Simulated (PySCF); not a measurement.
C$_{4}$H$_{11}$N, SMILES `CC(C)(C)N`.

Method: HF/6-31+G*; geometry: GFN2-xTB; program: PySCF. No frequency check shows the geometry to be a minimum.

The calculation's input:

```python
import numpy as np
from pyscf import gto, scf, dft, tdscf
from pyscf.scf import atom_ks, atom_hf
from scipy.linalg import block_diag

def solve(mol, dm0=None, hcore=None):
    mf = scf.UHF(mol) if mol.spin else scf.RHF(mol)
    mf = mf.density_fit(auxbasis='def2-universal-jkfit')
    mf.conv_tol, mf.max_cycle = 1e-8, 80
    if hcore is not None:
        mf.get_hcore = lambda *args: hcore
    mf.kernel(dm0)
    if not mf.converged:
        mf = mf.newton().run(mf.mo_coeff, mf.mo_occ, max_cycle=30)
    assert mf.converged, 'SCF not converged'
    return mf

mol = gto.M(atom='''
C     -1.25251    -0.79355     0.36734
C      0.00002    -0.00403    -0.01948
C     -0.00100     1.35600     0.69918
C      1.25356    -0.79189     0.36737
N     -0.00006     0.13504    -1.47256
H     -2.14944    -0.23247     0.11327
H     -1.27187    -1.73525    -0.17395
H     -1.26203    -0.99715     1.43471
H      0.88231     1.93173     0.42554
H     -0.00057     1.21960     1.77771
H     -0.88486     1.93056     0.42552
H      1.27418    -1.73357    -0.17391
H      1.26332    -0.99549     1.43474
H      2.14976    -0.22963     0.11333
H      0.81942     0.64917    -1.77776
H     -0.82021     0.64809    -1.77778
''', basis='6-31+g*', charge=0, spin=0, verbose=4)
mf = solve(mol)
td = mf.TDHF()
td.nstates, td.singlet, td.conv_tol = 6, True, 1e-5
td.kernel()
td.analyze()
x, y = np.array([p[0] for p in td.xy]), np.array([p[1] + 0 * p[0] for p in td.xy])
f, mu = td.oscillator_strength(), td.transition_dipole()
nto = [td.get_nto(state=i + 1, verbose=4) for i in range(len(td.e))]
# spherically averaged free atoms, for the promolecule
atm = scf.atom_hf.get_atm_nrhf(mol)
pro = block_diag(*[(atm[a[0]][2] * atm[a[0]][3]) @ atm[a[0]][2].T for a in mol._atom])
np.savez('result.npz', e=td.e, f=f, ok=td.converged, w=[n[0] for n in nto], nto=[n[1] for n in nto], x=x, y=y, c=mf.mo_coeff, occ=mf.mo_occ, eps=mf.mo_energy, pro=pro, mu=mu)
```

Run with:

```sh
OMP_NUM_THREADS=1 python input.py
```

The run took 56 s on 1 thread of AMD EPYC 9R45 (Zen 5) (shared host), peak memory 0.39 GiB.

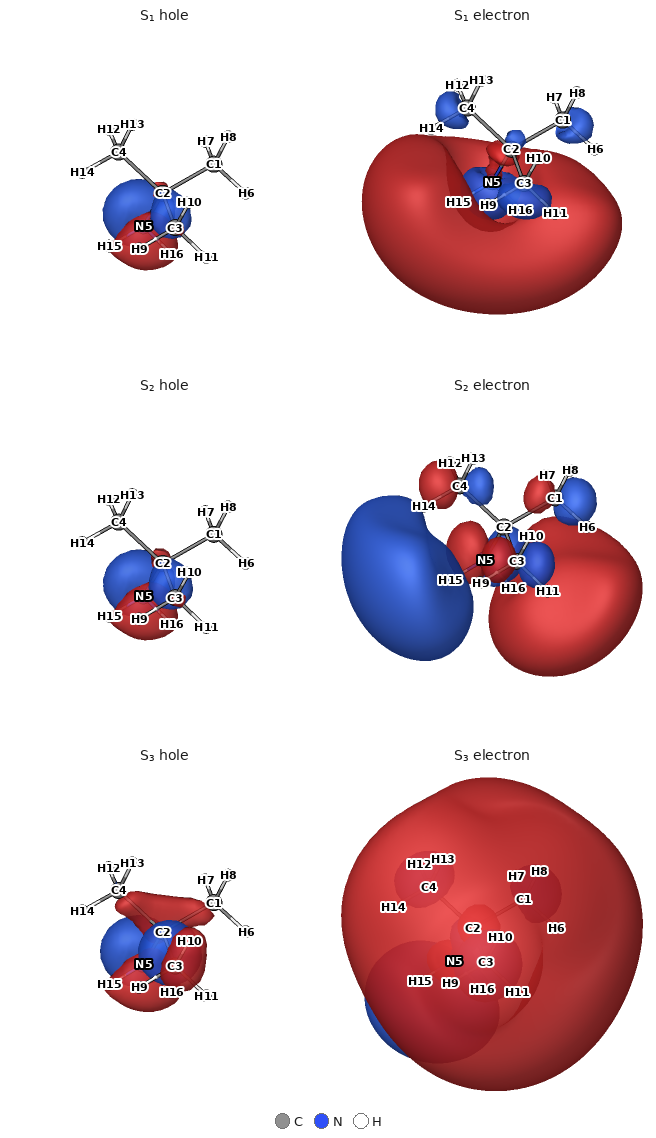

Leading natural transition orbitals (TDHF singlet states).

**Describe these excited states.**

By state:
- S₁: 7.34 eV (169 nm), f = 0.041, partly diffuse acceptor orbital; the leading pair carries 99 %; hole on N5 (67 %), C2 (8 %) and C3 (7 %), electron on N5 (27 %), H15 and H16 (18 % each) and C2 and C3 (8 % each) (atom shares of so diffuse an orbital are rough); their centroids lie 1.1 Å apart.
- S₂: 8.75 eV (142 nm), f = 0.003, diffuse (Rydberg-like) orbital; the leading pair carries 99 %; hole on N5 (64 %), C2 (9 %) and C3 (8 %), electron on N5 (18 %), H15 and H16 (14 % each) and C1, C3 and C4 (10 % each) (atom shares of so diffuse an orbital are rough); their centroids lie 0.6 Å apart.
- S₃: 9.20 eV (135 nm), f = 0.025, diffuse (Rydberg-like) orbital; the leading pair carries 96 %; hole on N5 (47 %), C3 (16 %) and C2 (14 %), electron on C3 (30 %), C1 and C4 (10 % each) and H10 (8 %) (atom shares of so diffuse an orbital are rough); their centroids lie 2.0 Å apart.
